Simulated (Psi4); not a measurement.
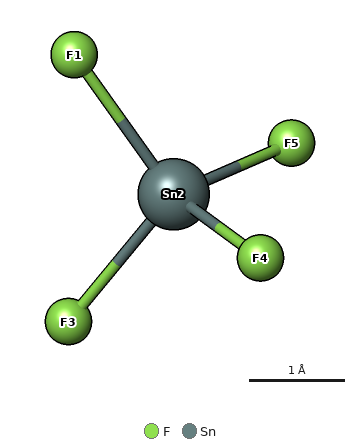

Fig. 1: The structure as given in the input (ball-and-stick view, seen on its broad side; atoms are numbered from 1 in the order of the input). Sticks mark near contacts.

# Energy and gradient calculation of SnF$_{4}$ (charge +1)

SnF$_{4}$, charge +1, multiplicity 2, computed with SVWN5/def2-SVP, UKS (Psi4 1.11).

The run did not end well. The geometry is that of the parent species in another charge or spin state. The geometry comes from this level: PBE0-D4/def2-TZVP.

The input (f4sn.py):
```python
import psi4

psi4.set_memory(2200000000)
psi4.set_num_threads(1)
psi4.set_output_file('f4sn.out', False)

molecule = psi4.geometry("""
1 2
F      0.130300    -0.871400     1.656700
Sn     0.009900    -0.014700    -0.008300
F     -1.285400     1.340000     0.078100
F     -0.477600    -1.263800    -1.320800
F      1.672500     0.736200    -0.447200
symmetry c1
no_reorient
no_com
""")

psi4.set_options({
    'basis': 'def2-SVP',
    'reference': 'uks',
    'puream': True,
    'e_convergence': 1e-09,
    'd_convergence': 1e-06,
    'scf_type': 'pk',
    'dft_radial_points': 99,
    'dft_spherical_points': 590,
    'maxiter': 150,
    'level_shift': 0.3,
    'level_shift_cutoff': 1e-09,
})

E = psi4.gradient("scf", dft_functional={"name": "SVWN5", "x_functionals": {"LDA_X": {}}, "c_functionals": {"LDA_C_VWN": {}}})
print('gradient / Eh bohr^-1')
print(E.np.round(6))
for k, v in sorted(psi4.core.scalar_variables().items()):
    print(f'{k:45s} {v:18.10f}')
```

Launch command:
```bash
python f4sn.py
```

What the program printed:
```
Psi4 1.11 release

gradient() will perform analytic gradient computation.

   => Loading Basis Set <=

    Name: DEF2-SVP
    Role: ORBITAL
    Keyword: BASIS

    !!!  WARNING: ECP capability is in beta. Please check occupations closely.  !!!

         ---------------------------------------------------------
                                   SCF
                              UKS Reference
                        1 Threads,   2098 MiB Core
         ---------------------------------------------------------

  ==> Geometry <==

    Molecular point group: c1
    Full point group: C1

    Geometry (in Angstrom), charge = 1, multiplicity = 2:

       Center              X                  Y                   Z               Mass
    ------------   -----------------  -----------------  -----------------  -----------------
         F            0.130300000000    -0.871400000000     1.656700000000    18.998403162730
         SN           0.009900000000    -0.014700000000    -0.008300000000   119.902201630000
         F           -1.285400000000     1.340000000000     0.078100000000    18.998403162730
         F           -0.477600000000    -1.263800000000    -1.320800000000    18.998403162730
         F            1.672500000000     0.736200000000    -0.447200000000    18.998403162730

  Running in c1 symmetry.

  Rotational constants: A =      0.09453  B =      0.09447  C =      0.09446 [cm^-1]
  Rotational constants: A =   2833.84289  B =   2832.14598  C =   2831.94304 [MHz]
  Nuclear repulsion =  307.301543135868371

  Charge       = 1
  Multiplicity = 2
  Electrons    = 57
  Nalpha       = 29
  Nbeta        = 28

  ==> Algorithm <==

  SCF Algorithm Type is PK.
  DIIS enabled.
  MOM disabled.
  Fractional occupation disabled.
  Guess Type is SAD.
  Energy threshold   = 1.00e-09
  Density threshold  = 1.00e-06
  Integral threshold = 1.00e-12

  ==> Primary Basis <==

  Basis Set: DEF2-SVP
    Blend: DEF2-SVP
    Number of shells: 34
    Number of basis functions: 82
    Number of Cartesian functions: 88
    Spherical Harmonics?: true
    Max angular momentum: 2

  Core potential: DEF2-SVP
    Number of shells: 4
    Number of ECP primitives: 18
    Number of ECP core electrons: 28
    Max angular momentum: 3

  ==> DFT Potential <==

   => LibXC <=

    Version 7.1.2

   => Composite Functional: SVWN5 <=

    Slater exchange
    Vosko, Wilk & Nusair (VWN5)

    Deriv               =              1
    GGA                 =          FALSE
    Meta                =          FALSE

    Exchange Hybrid     =          FALSE
    MP2 Hybrid          =          FALSE

   => Exchange Functionals <=

    1.0000         XC_LDA_X

   => Correlation Functionals <=

    1.0000     XC_LDA_C_VWN

   => LibXC Density Thresholds  <==

    XC_LDA_C_VWN:  1.00E-15
    XC_LDA_X:  1.00E-15

   => Molecular Quadrature <=

    Radial Scheme          =       TREUTLER
    Pruning Scheme         =           NONE
    Nuclear Scheme         =       TREUTLER

    Blocking Scheme        =         OCTREE
    BS radius alpha        =              1
    Pruning alpha          =              1
    Radial Points          =             99
    Spherical Points       =            590
    Total Points           =         280507
    Total Blocks           =           2110
    Max Points             =            256
    Max Functions          =             79
    Weights Tolerance      =       1.00E-15

  ==> Integral Setup <==

  Using in-core PK algorithm.
   Calculation information:
      Number of atoms:                   5
      Number of AO shells:              34
      Number of primitives:             71
      Number of atomic orbitals:        88
      Number of basis functions:        82

      Integral cutoff                 1.00e-12
      Number of threads:                 1

  Performing in-core PK
  Using 11583812 doubles for integral storage.
  We computed 146943 shell quartets total.
  Whereas there are 177310 unique shell quartets.

  ==> DiskJK: Disk-Based J/K Matrices <==

    J tasked:                  Yes
    K tasked:                   No
    wK tasked:                  No
    Memory [MiB]:             1461
    Schwarz Cutoff:          1E-12

  Cached 100.0% of DFT collocation blocks in 0.109 [GiB].

  Minimum eigenvalue in the overlap matrix is 4.3652475660E-02.
  Reciprocal condition number of the overlap matrix is 1.3228919901E-02.
    Using symmetric orthogonalization.

  ==> Pre-Iterations <==

  SCF Guess: Superposition of Atomic Densities via on-the-fly atomic UHF (no occupation information).

   -------------------------
    Irrep   Nso     Nmo
   -------------------------
     A         82      82
   -------------------------
    Total      82      82
   -------------------------

  ==> Iterations <==

                        Total Energy        Delta E     RMS |[F,P]|

   @UKS iter SAD:  -608.91215725760480   -6.08912e+02   0.00000e+00
   @UKS iter   1:  -609.87871876746090   -9.66562e-01   7.81892e-03 ADIIS/DIIS/SHIFT
   @UKS iter   2:  -609.42477650105980    4.53942e-01   1.67474e-02 ADIIS/DIIS/SHIFT
   @UKS iter   3:  -609.87227553123341   -4.47499e-01   8.27980e-03 ADIIS/DIIS/SHIFT
   @UKS iter   4:  -610.03043046525511   -1.58155e-01   3.44011e-03 ADIIS/DIIS/SHIFT
   @UKS iter   5:  -610.06440004771343   -3.39696e-02   1.48972e-03 ADIIS/DIIS/SHIFT
   @UKS iter   6:  -610.07211094282297   -7.71090e-03   4.67135e-04 ADIIS/DIIS/SHIFT
   @UKS iter   7:  -610.07354292753166   -1.43198e-03   2.97966e-04 ADIIS/DIIS/SHIFT
   @UKS iter   8:  -610.07432758491973   -7.84657e-04   1.75018e-04 ADIIS/DIIS/SHIFT
   @UKS iter   9:  -610.07472565419801   -3.98069e-04   1.41247e-04 ADIIS/DIIS/SHIFT
[... 131 lines of further cycles ...]
   @UKS iter 141:  -610.07574916907402   -9.89394e-07   7.35130e-06 DIIS/SHIFT
   @UKS iter 142:  -610.07574989432896   -7.25255e-07   1.23428e-05 DIIS/SHIFT
   @UKS iter 143:  -610.07575072029317   -8.25964e-07   1.39383e-05 DIIS/SHIFT
   @UKS iter 144:  -610.07575116137491   -4.41082e-07   1.91237e-05 DIIS/SHIFT
   @UKS iter 145:  -610.07575211191318   -9.50538e-07   1.82367e-05 DIIS/SHIFT
   @UKS iter 146:  -610.07575350346963   -1.39156e-06   1.35351e-05 DIIS/SHIFT
   @UKS iter 147:  -610.07575467019080   -1.16672e-06   1.13106e-05 DIIS/SHIFT
   @UKS iter 148:  -610.07575584347342   -1.17328e-06   8.24637e-06 DIIS/SHIFT
   @UKS iter 149:  -610.07575665932131   -8.15848e-07   1.06296e-05 DIIS/SHIFT
   @UKS iter 150:  -610.07575780950629   -1.15018e-06   5.42763e-06 DIIS/SHIFT

PsiException: Could not converge SCF iterations in 150 iterations.

  Failed to converge.
```

Outcome:

```tsv
quantity	value
outcome	not converged
hardware	1 thread of Intel Xeon @ 2.50GHz (Skylake/Cascade Lake), 160 GiB of memory available, shared host
wall time	89 s
peak memory	0.42 GiB
```

Diagnosis:

The run did not converge: “psi4.driver.p4util.exceptions.SCFConvergenceError: Could not converge SCF iterations in 150 iterations.” Its last values are not results. Further notes kept with the run: occupations held by overlap or a lasting level shift; may not be the lowest state.
